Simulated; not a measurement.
# CaV2In2: relaxing a made-up structure

This structure for CaV2In2 is made up. Its elements were placed in a known structure type with a cell scaled to their sizes. What cell does the guess relax to, and how far off was it?

Program: an electronic-structure code. Level of theory: DFT, PBEsol, plane-wave PAW, files of the set soft_1, scalar-relativistic, ferromagnetic start, cell and ions relaxed at zero pressure; PAW set soft_1, in the first sound run; inputs show where later runs differ. Results are calculated unless marked as measured.

### 1. Set-up

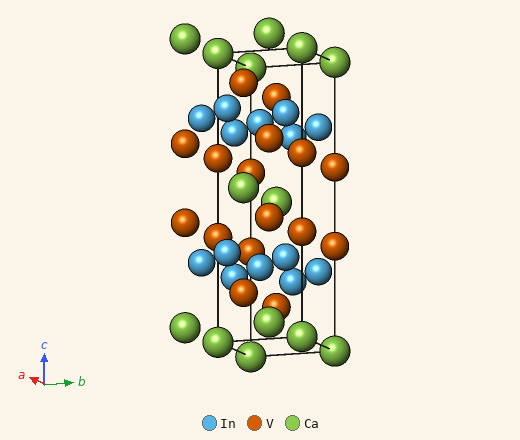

Start, viewed from a free direction; indium blue, vanadium orange, calcium green. 2×1×1 cells are drawn. This picture shows the conventional cell, with its axes. Some periodic images of atoms are drawn too.

### 2. Relaxing cell and atoms

The guessed cell has no reason to be at equilibrium. It is relaxed with the atoms, within the space group of the guess.

Contents of input.yaml:

```yaml
crystal:
  lattice:
    - [-1.982, 1.982, 6.442]
    - [1.982, -1.982, 6.442]
    - [1.982, 1.982, -6.442]
  atoms:
    - { symbol: In, position: [0.25, 0.75, 0.5] }
    - { symbol: In, position: [0.75, 0.25, 0.5] }
    - { symbol: V, position: [0.6367, 0.6367, 0.0], spin: 2.0 }
    - { symbol: V, position: [0.3633, 0.3633, 0.0], spin: 2.0 }
    - { symbol: Ca, position: [0.0, 0.0, 0.0] }
magnetization:
  spin_polarized: true
kpoints:
  mp_grid: { grid: [9, 9, 9] }
scf:
  occupations: { method: fermi_dirac, width: 0.05 }
hamiltonian:
  xc: pbesol
  pseudopotentials: { kind: paw, paw: { folder: soft_1 }, xc_functional: pbe }
relax:
  f_tol: 0.015
  max_steps: 70
  cell: {}
output:
  forces: true
  stress: true
```

Started as:

```sh
> dft run input.yaml --threads 4 --pin off --max-ram 8192MiB --backend cpu --events-out ev --progress --plain --runs-dir out
```

Numbers of over 12 decimals in the logs are rounded to 6 here.

Log:

```text
basis.fft_grid_basis auto: the FFT boxes are laid along the combinations [[1, 0, 1], [0, 1, 1], [0, 0, 1]] of the cell's own vectors, 3.964, 3.964 and 7.025 Å long. The dense box has 27×27×48 points. Along the cell's own vectors, as sized, it would have 48×48×48, 3.16 times as many. Of the 16 symmetry operations that the crystal satisfies within crystal.symmetry.tolerance (time reversal apart; of a slab, those that k [...]
Engine: dft, x86_64-unknown-linux-gnu
Pseudopotentials: kind: paw
Pseudopotential: In, paw, valence charge 13, recommended cutoff 420 eV (normal), soft_1/In.paw
Pseudopotential: V, paw, valence charge 13, recommended cutoff 420 eV (normal), soft_1/V.paw
Pseudopotential: Ca, paw, valence charge 10, recommended cutoff 420 eV (normal), soft_1/Ca.paw
Functional definition: PBEsol
  exchange = pbesol_x
  correlation = pbesol_c
Crystal: 5 atoms, lattice volume = 101.225 Å³
Basis set: ecut = 420 eV, 1977 PW (Γ), FFT grids on a1+a3, a2+a3, a3, exchange–correlation on 54×54×96 points (8 copies of the dense FFT grid, shifted against one another)
Bands: 40, of which v1, the nominal top of the filled ones, is band 31 counted from 1 (30 counted from 0)
Symmetry: 16 space group operations
Space group: I4/mmm (ITA 139), of the structure as read, at distance tolerance 4.7e-5 Å
Magnetic group: BNS 139.531 (UNI 1191), of the structure as read, at distance tolerance 4.7e-5 Å
k-points: 75 of 729
Non-local potential: In, projectors of the file, l = 0: 2, l = 1: 2, l = 2: 2, l = 3: 1
Non-local potential: V, projectors of the file, l = 0: 3, l = 1: 2, l = 2: 3, l = 3: 1
Non-local potential: Ca, projectors of the file, l = 0: 3, l = 1: 2, l = 2: 2
PAW form: soft (Blöchl's): semilocal exchange-correlation on the pseudo side does not see the compensation charge
PAW frozen core: In, regenerated for the run's functional, and the local potential with it (the file was generated under x = pbe(κ = 0.804, μ = 0.219515), c = pbe(β = 0.066725))
PAW frozen core: V, regenerated for the run's functional, and the local potential with it (the file was generated under x = pbe(κ = 0.804, μ = 0.219515), c = pbe(β = 0.066725))
PAW frozen core: Ca, regenerated for the run's functional, and the local potential with it (the file was generated under x = pbe(κ = 0.804, μ = 0.219515), c = pbe(β = 0.066725))
PAW one-centre angular grid: In, 590 points (default); XC on 64 Gauss nodes
PAW one-centre angular grid: V, 590 points (default); XC on 64 Gauss nodes
PAW one-centre angular grid: Ca, 110 points (default); XC on 64 Gauss nodes
Initial density: superposition of atomic densities (chi_scale 0.1, normalization cell, long waves kept (reshape's long-wave potential 0.02 eV rms))
Starting moments: Σ|m| = 4 μB on 2 of 5 sites
Initial wavefunctions: pseudopotential atomic-orbital guess
Functional: x = pbesol(κ = 0.804, μ = 0.123457), c = pbesol(β = 0.046)
SCF iter   1: F=—  HF=-18608.935041 eV  |F-HF|=—  |Δ(HF+E_count)|=         —  Δρ=3.10e-2 (↑3.10e-2 ↓2.26e-2)  dr2=4.85e0  dr2_m=1.27e-1  M=3.667 μB ∫|m|=3.808 μB  β_m=0.30  ethr=3.10e-3  ⟨swp⟩=9.1  Hψ=26629  notcnv=0  defer=6
Mixer restart at iter 1: flushing history
preconditioner: auto → Kerker (q_TF=auto, 2.514 Å⁻¹)  [metal: Δε(μ)=0.005 eV  Ē_g=11.910 eV  σ=0.050 eV  W_gap=0.03  n_scr=32 (ndim 8)  ℏωp=24.5 eV  f_vac=0.000  D(μ)=8.25/eV (n_scr^D=118)]
spin=Collinear: Kerker preconditioning applied to the charge; magnetization (m = ρ↑ − ρ↓) channel mixes plain (no charge-response kernel on spin).
SCF iter   2: F=—  HF=-18608.124646 eV  |F-HF|=—  |Δ(HF+E_count)|=   8.10e-1  Δρ=1.65e-2 (↑1.65e-2 ↓1.50e-2)  dr2=1.81e0  dr2_m=3.47e-2  M=3.879 μB ∫|m|=4.016 μB  β_m=0.46  ethr=3.10e-3  ⟨swp⟩=3.0  Hψ=11158  notcnv=0  defer=175
SCF iter   3: F=—  HF=-18608.705775 eV  |F-HF|=—  |Δ(HF+E_count)|=   5.81e-1  Δρ=1.15e-2 (↑1.15e-2 ↓6.91e-3)  dr2=3.79e-1  dr2_m=2.26e-2  M=4.262 μB ∫|m|=4.400 μB  β_m=0.73  ethr=2.92e-3  ⟨swp⟩=2.1  Hψ=10030  notcnv=0  defer=175
SCF iter   4: F=—  HF=-18609.166456 eV  |F-HF|=—  |Δ(HF+E_count)|=   4.61e-1  Δρ=8.38e-3 (↑8.38e-3 ↓2.97e-3)  dr2=1.32e-1  dr2_m=2.10e-2  M=4.694 μB ∫|m|=4.849 μB  β_m=0.86  ethr=6.11e-4  ⟨swp⟩=2.6  Hψ=9835  notcnv=0  defer=146
SCF iter   5: F=—  HF=-18609.211741 eV  |F-HF|=—  |Δ(HF+E_count)|=         —  Δρ=5.08e-3 (↑3.41e-3 ↓5.08e-3)  dr2=1.60e-2  dr2_m=1.50e-2  M=5.133 μB ∫|m|=5.294 μB  β_m=0.86  ethr=2.13e-4  ⟨swp⟩=3.2  Hψ=10550  notcnv=0  defer=145
Mixer restart at iter 5: flushing history
SCF iter   6: F=—  HF=-18609.214542 eV  |F-HF|=—  |Δ(HF+E_count)|=   2.80e-3  Δρ=1.57e-3 (↑1.57e-3 ↓1.33e-3)  dr2=1.39e-3  dr2_m=1.70e-3  M=5.169 μB ∫|m|=5.339 μB  β_m=0.93  ethr=2.58e-5  ⟨swp⟩=2.0  Hψ=10510  notcnv=0  defer=151
SCF iter   7: F=—  HF=-18609.214569 eV  |F-HF|=—  |Δ(HF+E_count)|=   2.66e-5  Δρ=1.18e-3 (↑1.18e-3 ↓4.21e-4)  dr2=2.57e-3  dr2_m=2.03e-4  M=5.162 μB ∫|m|=5.337 μB  β_m=0.75  ethr=2.24e-6  ⟨swp⟩=2.0  Hψ=11471  notcnv=0  defer=145
SCF iter   8: F=—  HF=-18609.214329 eV  |F-HF|=—  |Δ(HF+E_count)|=   2.39e-4  Δρ=2.19e-4 (↑2.19e-4 ↓1.53e-4)  dr2=9.66e-5  dr2_m=1.52e-5  M=5.176 μB ∫|m|=5.351 μB  β_m=0.78  ethr=2.24e-6  ⟨swp⟩=2.0  Hψ=11201  notcnv=0  defer=150
SCF iter   9: F=—  HF=-18609.214343 eV  |F-HF|=—  |Δ(HF+E_count)|=   1.35e-5  Δρ=6.45e-5 (↑5.27e-5 ↓6.45e-5)  dr2=1.75e-5  dr2_m=8.70e-7  M=5.177 μB ∫|m|=5.352 μB  β_m=0.89  ethr=1.56e-7  ⟨swp⟩=2.4  Hψ=8564  notcnv=0  defer=150
SCF iter  10: F=—  HF=-18609.214348 eV  |F-HF|=—  |Δ(HF+E_count)|=   5.20e-6  Δρ=4.30e-5 (↑4.30e-5 ↓2.16e-5)  dr2=6.34e-6  dr2_m=3.16e-7  M=5.179 μB ∫|m|=5.355 μB  β_m=0.95  ethr=2.82e-8  ⟨swp⟩=2.0  Hψ=7112  notcnv=0  defer=150
SCF iter  11: F=—  HF=-18609.214347 eV  |F-HF|=—  |Δ(HF+E_count)|=   6.59e-7  Δρ=3.41e-5 (↑3.41e-5 ↓6.27e-6)  dr2=1.23e-6  dr2_m=2.94e-7  M=5.178 μB ∫|m|=5.354 μB  β_m=0.97  ethr=1.02e-8  ⟨swp⟩=2.0  Hψ=8681  notcnv=0  defer=150
SCF iter  12: F=—  HF=-18609.214348 eV  |F-HF|=—  |Δ(HF+E_count)|=   3.52e-7  Δρ=1.51e-5 (↑1.51e-5 ↓2.97e-6)  dr2=2.46e-7  dr2_m=6.00e-8  M=5.178 μB ∫|m|=5.354 μB  β_m=0.98  ethr=1.98e-9  ⟨swp⟩=2.0  Hψ=7076  notcnv=0  defer=150
SCF iter  13: F=—  HF=-18609.214348 eV  |F-HF|=—  |Δ(HF+E_count)|=   1.51e-9  Δρ=8.34e-7 (↑8.34e-7 ↓5.30e-7)  dr2=1.91e-9  dr2_m=9.04e-11  M=5.178 μB ∫|m|=5.354 μB  β_m=0.99  ethr=3.97e-10  ⟨swp⟩=2.0  Hψ=7274  notcnv=0  defer=150
SCF iter  14: F=-18609.214348 eV  HF=-18609.214348 eV  |F-HF|=9.02e-10  |Δ(HF+E_count)|=  9.46e-11  Δρ=7.63e-7 (↑7.63e-7 ↓2.76e-7)  dr2=1.24e-9  dr2_m=8.39e-11  M=5.178 μB ∫|m|=5.354 μB  ethr=3.08e-12  ⟨swp⟩=1.0  Hψ=17071  notcnv=0
[...]
relax step   9: F+E_penalty+E_count = -18614.34733600 eV  Δ(F+E_penalty+E_count) = -5.894e-6 eV  max|allowed force component| = 6.657e-3 eV/Å  Δτ_max = 0.0001 Å  P = +0.027 GPa  Ω = 106.083 Å³  energy of the carried Pulay correction = -1.516e-3 eV  (7 SCF iters, dr2 threshold 2.35e-8 eV, accepted)
relax step  10: F+E_penalty+E_count = -18614.36020108 eV  Δ(F+E_penalty+E_count) = -1.287e-2 eV  max|allowed force component| = 2.098e-2 eV/Å  Δτ_max = 0.0000 Å  P = +0.173 GPa  Ω = 106.083 Å³  stress off target by 2.71e-1 GPa  SCF on the basis re-selected at this cell (its energy is not comparable with the rows above)  (11 SCF iters)
relax step  11: F+E_penalty+E_count = -18614.36049376 eV  Δ(F+E_penalty+E_count) = -2.927e-4 eV  max|allowed force component| = 1.238e-2 eV/Å  Δτ_max = 0.0006 Å  P = +0.085 GPa  Ω = 106.301 Å³  energy of the carried Pulay correction = -8.410e-5 eV  (8 SCF iters, dr2 threshold 1.83e-7 eV, accepted)
relax step  12: F+E_penalty+E_count = -18614.36050299 eV  Δ(F+E_penalty+E_count) = -9.231e-6 eV  max|allowed force component| = 1.625e-3 eV/Å  Δτ_max = 0.0008 Å  P = +0.001 GPa  Ω = 106.440 Å³  energy of the carried Pulay correction = -1.383e-4 eV  (8 SCF iters, dr2 threshold 2.62e-8 eV, accepted)
iter 1 solved again at ethr=6.99e-7 eV; its pass at ethr=3.10e-3 eV (dr2=4.34e-4 eV) is discarded
SCF iter   1: F=—  HF=-18614.360646 eV  |F-HF|=—  |Δ(HF+E_count)|=         —  Δρ=7.07e-5 (↑7.07e-5 ↓7.07e-5)  dr2=4.66e-7  dr2_m=9.54e-12  M=-0.000 μB ∫|m|=0.000 μB  β_m=0.65  ethr=6.99e-7  ⟨swp⟩=2.9  Hψ=39702  notcnv=0
eigensolver tolerance schedule: the retry pair's looser diagonalisation over-reported the residual by 930.07 of it (diagonalisation noise at 0.27 of the residual, at the tolerance the schedule requests for it); recorded, not acted on — ethr = c·dr2/N_el stays at c = 1.0e-1
preconditioner: auto → Kerker (q_TF=auto, 2.276 Å⁻¹)  [metal: Δε(μ)=0.047 eV  Ē_g=12.858 eV  σ=0.050 eV  W_gap=0.23  n_scr=22 (ndim 8)  ℏωp=23.9 eV  f_vac=0.000  D(μ)=3.44/eV (n_scr^D=32)]
spin=Collinear: Kerker preconditioning applied to the charge; magnetization (m = ρ↑ − ρ↓) channel mixes plain (no charge-response kernel on spin).
SCF iter   2: F=—  HF=-18614.360648 eV  |F-HF|=—  |Δ(HF+E_count)|=   2.46e-6  Δρ=2.53e-5 (↑2.53e-5 ↓2.53e-5)  dr2=5.98e-8  dr2_m=2.87e-12  M=-0.000 μB ∫|m|=0.000 μB  β_m=0.65  ethr=7.51e-10  ⟨swp⟩=2.0  Hψ=10286  notcnv=0
SCF iter   3: F=—  HF=-18614.360648 eV  |F-HF|=—  |Δ(HF+E_count)|=   1.21e-7  Δρ=6.49e-7 (↑6.18e-7 ↓6.49e-7)  dr2=1.39e-9  dr2_m=6.62e-13  M=-0.000 μB ∫|m|=0.000 μB  β_m=0.65  ethr=9.64e-11  ⟨swp⟩=1.1  Hψ=6012  notcnv=0
SCF iter   4: F=—  HF=-18614.360649 eV  |F-HF|=—  |Δ(HF+E_count)|=   4.87e-7  Δρ=4.62e-7 (↑4.40e-7 ↓4.62e-7)  dr2=1.34e-9  dr2_m=3.00e-13  M=-0.000 μB ∫|m|=0.000 μB  β_m=0.83  ethr=2.24e-12  ⟨swp⟩=2.0  Hψ=10402  notcnv=0
SCF iter   5: F=—  HF=-18614.360649 eV  |F-HF|=—  |Δ(HF+E_count)|=   4.50e-9  Δρ=3.37e-7 (↑3.29e-7 ↓3.37e-7)  dr2=1.02e-9  dr2_m=3.83e-14  M=-0.000 μB ∫|m|=0.000 μB  β_m=0.91  ethr=2.16e-12  ⟨swp⟩=2.0  Hψ=7423  notcnv=0
SCF iter   6: F=—  HF=-18614.360649 eV  |F-HF|=—  |Δ(HF+E_count)|=  8.55e-10  Δρ=3.79e-7 (↑3.74e-7 ↓3.79e-7)  dr2=6.39e-10  dr2_m=1.55e-14  M=0.000 μB ∫|m|=0.000 μB  β_m=0.82  ethr=1.64e-12  ⟨swp⟩=2.3  Hψ=10805  notcnv=0
SCF iter   7: F=—  HF=-18614.360649 eV  |F-HF|=—  |Δ(HF+E_count)|=   1.38e-9  Δρ=5.39e-8 (↑5.38e-8 ↓5.39e-8)  dr2=8.42e-12  dr2_m=1.49e-17  M=0.000 μB ∫|m|=0.000 μB  β_m=0.91  ethr=1.03e-12  ⟨swp⟩=2.0  Hψ=10578  notcnv=0
SCF iter   8: F=—  HF=-18614.360649 eV  |F-HF|=—  |Δ(HF+E_count)|=  3.64e-11  Δρ=2.36e-8 (↑2.36e-8 ↓2.33e-8)  dr2=1.84e-12  dr2_m=2.44e-17  M=-0.000 μB ∫|m|=0.000 μB  β_m=0.94  ethr=1.00e-12  ⟨swp⟩=1.0  Hψ=6000  notcnv=0
SCF iter   9: F=-18614.360649 eV  HF=-18614.360649 eV  |F-HF|=3.64e-12  |Δ(HF+E_count)|=  7.28e-12  Δρ=1.82e-8 (↑1.82e-8 ↓1.80e-8)  dr2=2.30e-12  dr2_m=1.51e-17  M=-0.000 μB ∫|m|=0.000 μB  ethr=1.00e-12  ⟨swp⟩=2.0  Hψ=16800  notcnv=0
the starting moments were not kept: the SCF closed with an absolute magnetisation of 1.1e-8 μB, where they sum to 4 μB in size (2 sites). That is at most 0.1 of that sum. Measured as dr2_m measures the in/out step, that magnetisation stands 2.3e-17 eV from none, at or under the dr2_threshold of 5.0e-11 eV: it is no larger than a step whose dr2_m would equal this threshold.
SCF 13 converged in 9 iterations: F = -18614.360649 eV  dr2 = 2.30e-12
relax step  13: F+E_penalty+E_count = -18614.36064893 eV  Δ(F+E_penalty+E_count) = -1.459e-4 eV  max|allowed force component| = 1.815e-3 eV/Å  Δτ_max = 0.0000 Å  P = +0.000 GPa  Ω = 106.440 Å³  stress off target by 6.52e-3 GPa  SCF on the basis re-selected at this cell (its energy is not comparable with the rows above)  (9 SCF iters)
basis re-selected at this cell: Δ(F+E_penalty+E_count) = -1.459e-4 eV, ΔP = -0.001 GPa vs the last step (what re-selecting the basis moved, of the pressure what is left beyond the Pulay correction that the steps carried, after the strain that the cell walked since its last selection, with what the two solves' SCF thresholds leave and, on support functions, any second-order correction that the steps lacked; it is no m [...]
SCF converged after 9 iterations
Magnetization: -0.0000 μB (31.0000 up, 31.0000 down)
Absolute magnetization: 0.0000 μB (∫|ρ↑−ρ↓|, with the PAW one-centre terms)
Spin contamination: 0.0000 ħ² per cell (⟨S²⟩ above its minimum at these occupations)
Per-site moments (μB) at R_I (Å): [(4.7491994379224955e-11, 1.192443), (4.749205771457687e-11, 1.192443), (-2.223411507527924e-9, 0.715204), (-2.2234115675029386e-9, 0.715204), (-5.215278278693177e-10, 1.335201)]
Free energy (F): -18614.360649 eV
Harris-Foulkes:  -18614.360649 eV  (|F-HF|=3.64e-12)
Internal energy: -18614.332344 eV  (E = F + TS)
E sigma→0 (E₀):  -18614.346496 eV
Entropy (-TS):   -0.028305 eV (-5.661 meV/atom)
Fermi energy:    10.917163 eV
--- Per-component energies (eV) ---
  E_band       = -548.377180
  E_kinetic    = 1293.868146
  E_local      = -5673.391348  (includes V_loc(G=0)·N_el)
  E_nonlocal   = 932.897207
  E_hartree    = 2299.306391
  E_xc         = -638.349939
  E_vxc        = -627.351368  (∫ρ·V_xc dr)
  E_paw        = -11330.341863  (= ΣΔE_a)
  E_vpaw       = -1073.014874  (= ΣTr[D̂ρ^β])
  E_aug_tail   = 0.002368  (compensation charges beyond the density's cutoff)
  E_ewald      = -5499.213266
  E_core_change = 0.889960  (= ΣΔE_core)
  E_smearing   = -0.028305  (= −TS)
  E_closure    = 0.000000  (closes the sum)
  Σ components = -18614.360649   (vs F -18614.360649, Δ=0.00e0)
--- Forces (eV/Å), atoms counted from 1 ---
  atom   1  In     0.00000000    -0.00000000     0.00000000
  atom   2  In     0.00000000     0.00000000     0.00000000
  atom   3  V      0.00000000    -0.00000000    -0.00181550
  atom   4  V      0.00000000    -0.00000000     0.00181550
  atom   5  Ca     0.00000000     0.00000000    -0.00000000
  max |Σ_I F_I| component: 2.80e-17 eV/Å
--- Stress (GPa, compression-positive) ---
        0.003351      -0.000000      -0.000000
       -0.000000       0.003351      -0.000000
        0.000000      -0.000000      -0.006518
  P = ⅓ Tr σ = 0.0001 GPa (0.001 kbar)
--- Relaxed structure (11 steps of the walk, 10 accepted, 2 SCFs on fresh bases) ---
  F+E_penalty+E_count = -18614.36064893 eV   max|allowed force component| = 1.815e-3 eV/Å   (the final SCF, on the basis selected at the relaxed cell)
  cell:  # Å, volume = 106.4402 Å³
    - [-2.205184, 2.205184, 5.472125]
    - [2.205184, -2.205184, 5.472125]
    - [2.205184, 2.205184, -5.472125]
  atoms:
    - { symbol: In, position: [0.250000, 0.75, 0.5] }
    - { symbol: In, position: [0.75, 0.250000, 0.5] }
    - { symbol: V, position: [0.579212, 0.579212, 0] }
    - { symbol: V, position: [0.420788, 0.420788, 0] }
    - { symbol: Ca, position: [3.7931087336839607e-19, 3.7931087336839574e-19, 0] }
```

Run time: 98 s. Hardware: 4 threads of Intel Xeon Platinum 8488C (Sapphire Rapids), shared host; peak memory 0.87 GiB.

Step by step:

```tsv
step	energy less that of the first step (eV)	largest force component (eV/Å)	pressure (GPa)	volume (Å³)
1	0.0000	5.1758	24.61	101.23
2	-2.3684	2.4111	7.72	109.89
3	-3.1470	0.9930	2.73	110.33
4	-3.8308	1.4884	-1.76	109.41
5	-4.9151	2.2851	-2.15	106.25
6	-1.9435	31.8031	24.65	103.00
7	-5.0525	1.7615	-1.61	106.34
8	-5.1330	0.0050	0.05	106.06
9	-5.1330	0.0067	0.03	106.08
10*	-5.1459	0.0210	0.17	106.08
11	-5.1461	0.0124	0.09	106.30
12	-5.1462	0.0016	0.00	106.44
13*	-5.1463	0.0018	0.00	106.44
```

Relaxation steps marked * repeat the geometry before them on a plane-wave basis chosen anew for their cell, so energy and pressure can jump there. Relaxation step 6 was tried and not accepted.

Forces are held to the 16 operations that the run works with; a distortion that breaks them can't arise in this run.

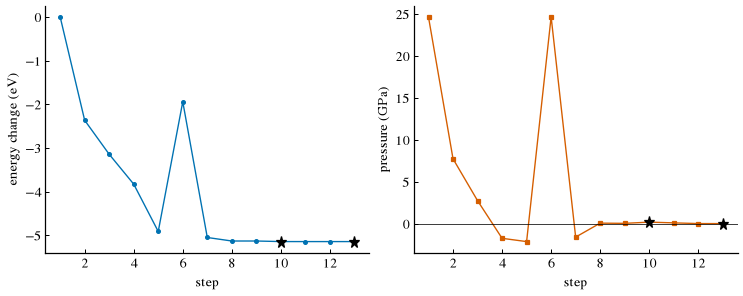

Energy and pressure along the relaxation. Stars mark steps on a basis chosen anew.

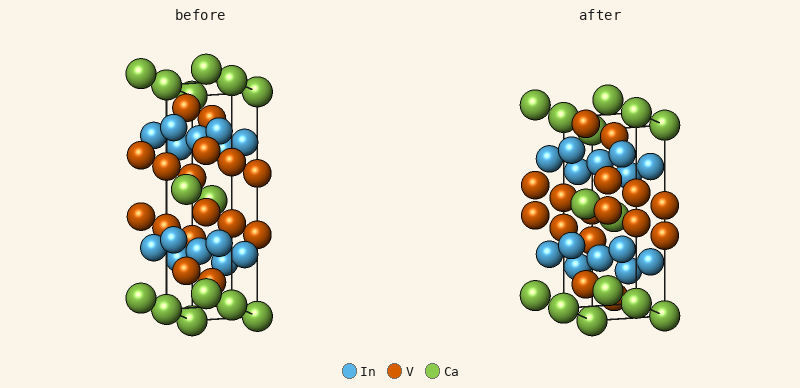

The structure before and after the relaxation, drawn at the same scale.

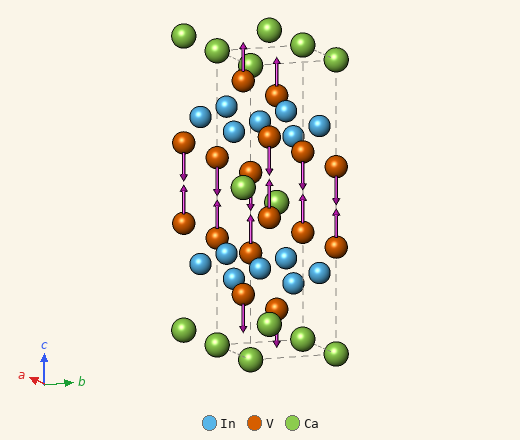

Displacements in the relaxation, exaggerated, measured against the changing cell; the longest in the cell stands for 0.63 Å. 2×1×1 conventional cells are drawn. Some periodic images of atoms are drawn too.

```tsv
cell as run	before	after	change
a (Å)	7.025	6.298	-10.3 %
b (Å)	7.025	6.298	-10.3 %
c (Å)	7.025	6.298	-10.3 %
α (°)	147.23	139.01	-5.6 %
β (°)	147.23	139.01	-5.6 %
γ (°)	47.03	59.36	+26.2 %
volume (Å³/atom)	20.25	21.29	+5.2 %
```

The atoms that moved most (Å, as changes of fractional coordinates times the final cell):

```tsv
atom	dx	dy	dz	length
V4	0.000	0.000	0.629	0.629
V3	0.000	0.000	-0.629	0.629
```

The relaxed structure:

```cif
data_structure
_symmetry_space_group_name_H-M 'P 1'
_symmetry_Int_Tables_number 1
_cell_length_a 6.2984
_cell_length_b 6.2984
_cell_length_c 6.2984
_cell_angle_alpha 139.011
_cell_angle_beta 139.011
_cell_angle_gamma 59.358
_cell_volume 106.44
loop_
_atom_site_label
_atom_site_type_symbol
_atom_site_fract_x
_atom_site_fract_y
_atom_site_fract_z
_atom_site_occupancy
In1 In 0.25000 0.75000 0.50000 1
In2 In 0.75000 0.25000 0.50000 1
V3 V 0.57921 0.57921 0.00000 1
V4 V 0.42079 0.42079 0.00000 1
Ca5 Ca 0.00000 0.00000 0.00000 1
```

This step gave:

| Property | Result |
| --- | --- |
| free energy | -18614.3606 eV |
| energy at zero smearing | -18614.3465 eV |
| smearing term TS | 0.02831 eV |
| Fermi energy | 10.92 eV |
| electrons | 62 |
| symmetry operations | 16 |
| pressure | 6.12e-5 GPa |

Shortest distances by pair of elements, guess and relaxed (not always the same contact):

```tsv
pair	guess (Å)	relaxed (Å)
V–V	3.522	1.734
In–V	2.462	2.891
In–In	2.803	3.119
Ca–V	3.310	3.237
Ca–In	3.782	3.514
```

The relaxation ends with a largest force component of 0.0018 eV/Å and a pressure of 0.00 GPa. The starting moments have collapsed: the run ends non-magnetic.

[end of part 1 of 2]

[Logs are printed without paths, hosts, clocks, repeated set-up lines and the standing remarks that a program may print on its own settings, such as how far it seeks lower states.]

[Hosts, paths, dates, database ids (printed as entryN), source tags and the programs' standing remarks are cut or masked in the printed files.]
